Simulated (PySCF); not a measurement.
**C2H2BCl2, doublet, SMILES `C=[C]B(Cl)Cl`: what the electrons do**

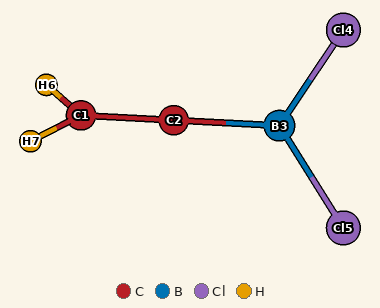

The molecule, with its atoms numbered as below. No frequency check shows the geometry to be a minimum.

Coordinates in Å:

```
C1      -2.7149    0.0020   -0.0001
C2      -1.4300    0.0008    0.0002
B3       0.0345    0.0001   -0.0001
Cl4      0.9225    1.5056    0.0000
Cl5      0.9190   -1.5071   -0.0000
H6      -3.3044    0.0046   -0.9097
H7      -3.3044    0.0038    0.9097
```

### 1. Bonding charge

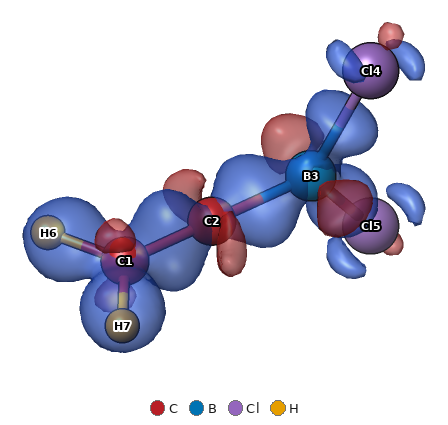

Deformation density (molecule less spherical, spin-averaged free atoms at the same positions), surfaces at ±0.1 e/Å³; blue: gain, red: loss.

Method: M06-2X/def2-TZVP; geometry: GFN2-xTB; program: PySCF. The stability of the open-shell solution wasn't checked. GFN2-xTB doesn't know the spin state, so this open-shell geometry is rough.

**Describe the bonding that the map shows.**

C1–C2: +0.84 e/Å³ at the bond critical point (bond length 1.28 Å, Mayer order 2.0). C1–H6 and C1–H7: +0.73 e/Å³ at the bond critical point (bond length 1.08 Å, Mayer order 0.9). C2–B3: +0.47 e/Å³ at the bond critical point (bond length 1.46 Å, Mayer order 1.3). B3–Cl5 and B3–Cl4: +0.20 e/Å³ at the bond critical point (bond length 1.75 Å, Mayer order 1.3). In all, 1.6 electrons gather in the regions of gain relative to the promolecule.

**Where do the Hirshfeld charges lie?**

The highest Hirshfeld charge is on B3 (+0.13 e), the lowest on C1 (−0.09 e).

### 2. Bond critical points

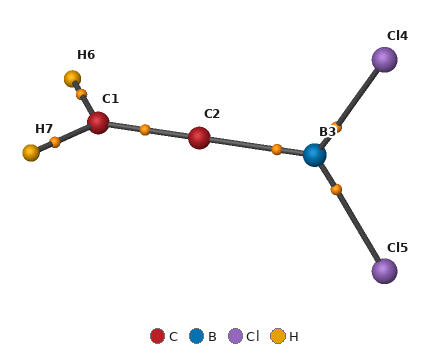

Molecular graph of the electron density (QTAIM): bond paths, bond critical points (orange), ring points (yellow, if any); weak paths are dashed.

**How many critical points of each kind are there, and does the count close?**

7 nuclei, 6 bond, 0 ring and 0 cage critical points: 7 − 6 + 0 − 0 = 1, as the Poincaré–Hopf relation requires.

**What does the calculation give at each kind of bond critical point?**

```
            bond  length (Å)  ρ (a.u.)  ∇²ρ (a.u.)     ε  H (a.u.)
           C1–C2       1.285     0.378       −1.24  0.29    −0.498
 C1–H6 (2 alike)       1.084     0.279       −0.98  0.00    −0.282
           C2–B3       1.464     0.204       +0.15  0.03    −0.216
B3–Cl5 (2 alike)       1.748     0.150       +0.02  0.10    −0.145
```

**What kind of interaction is C1–C2?**

Shared-shell (covalent): ρ = 0.378, ∇²ρ = −1.24, H = −0.498 a.u. Its ellipticity of 0.29 shows that the density isn't cylindrical about the bond.

### 3. Local ionisation energy

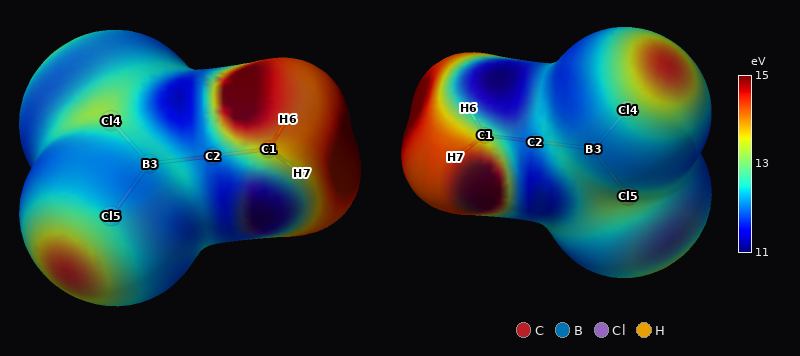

Average local ionisation energy on the surface of electron density 0.001 a.u. (back view left, front view right).

**Where are the most loosely bound electrons on this surface?**

The lowest value is 11.1 eV, over C1, off the plane of its three bonds (2.1 Å), and at like points elsewhere. Further minima include 11.2 eV, off the C2–B3 bond (2.1 to 2.2 Å from its atoms), and at like points elsewhere; 11.7 eV, 2.1 Å from Cl4; 11.7 eV, 2.1 Å from Cl5. For comparison, the highest occupied orbital lies at −8.3 eV.

**What volume does the surface enclose, and what is the dipole moment?**

About 119 Å³; the dipole moment is 2.6 D.

### 4. Spin density

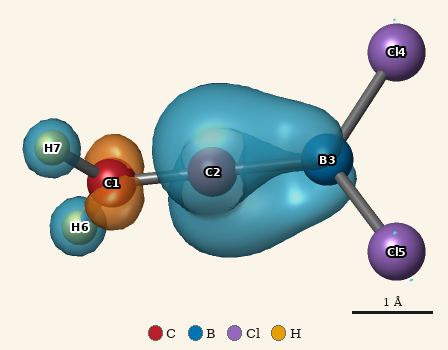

Spin density ρα − ρβ at ±0.05 e/Å³ (light blue: excess α, orange: excess β).

**Give the atomic spin populations that go with this picture.**

Hirshfeld spin populations: C2 +0.60, B3 +0.20 and Cl4 and Cl5 +0.06. ⟨S²⟩ = 0.76, against 0.75 for a pure state. The picture also shows regions of β spin from spin polarisation; the Hirshfeld sums, whose atoms overlap, net them against the α spin of neighbours.

### 5. In an electric field

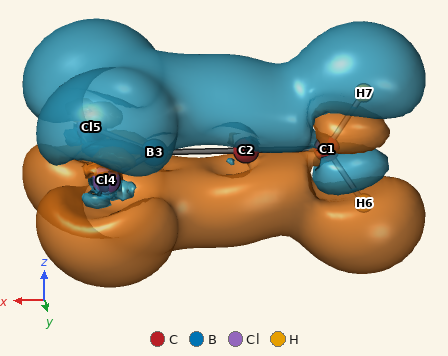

Change of the electron density in a uniform field of 0.21 V/Å, surfaces at ±0.0006 e/Å³ (light blue: gain, orange: loss).

Computed with PySCF, HF/6-311+G**, geometry: GFN2-xTB. The basis has diffuse s and p functions alone, which still leaves polarisabilities too small, most of all across bonds. The stability of the open-shell solution wasn't checked. GFN2-xTB doesn't know the spin state, so this open-shell geometry is rough.

**Along which Cartesian direction does the field point?**

Along −z: electrons gather on the +z side, against the field.

**How large is the response?**

The induced dipole is 0.37 D (along the field); α along this axis, from the fields in both directions, is 36 bohr³ (5.3 Å³).

**Which atoms gain and lose the most charge?**

Electrons gather most on H7 (Hirshfeld charge changes by −0.005 e) and leave H6 most (+0.005 e); 0.039 electrons are displaced in all.

### 6. Removing or adding an electron

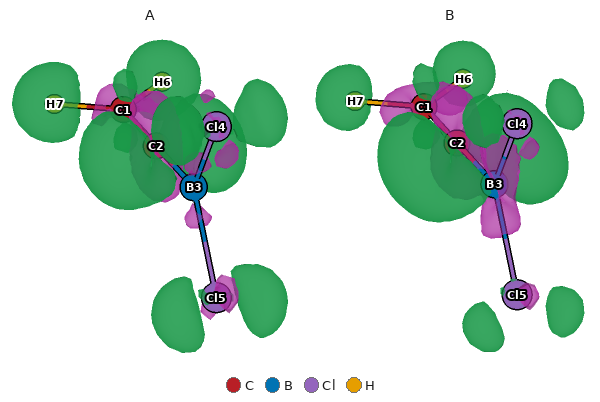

The two Fukui functions at ±0.03 e/Å³ (green positive, purple negative).

Level of theory: TPSS/aug-cc-pVDZ (PySCF), at a geometry from GFN2-xTB. GFN2-xTB doesn't know the spin state, so this open-shell geometry is rough.

**Which panel is f⁻ (electron removed) and which f⁺ (electron added)?**

A is f⁻, B is f⁺. f⁻ (Hirshfeld-condensed) is largest on C2 (0.21), Cl4 and Cl5 (0.20 each) and C1 (0.12); the vertical ionisation energy is 9.02 eV (to the singlet cation, which needn't be its lowest state). f⁺ (Hirshfeld-condensed) is largest on C2 (0.20), Cl4 and Cl5 (0.17 each) and B3 (0.17); the vertical electron affinity is 1.87 eV (to the singlet anion, which needn't be its lowest state; the anion's highest orbital has positive energy, so this value and f⁺ depend on the basis).

Timing: 3 timed runs behind this (inputs of 7 atoms) needed 7.7 s to 1.9 min of wall time each, on one thread of Intel Xeon at 2.7 GHz. The hosts were shared, so the times are rough.
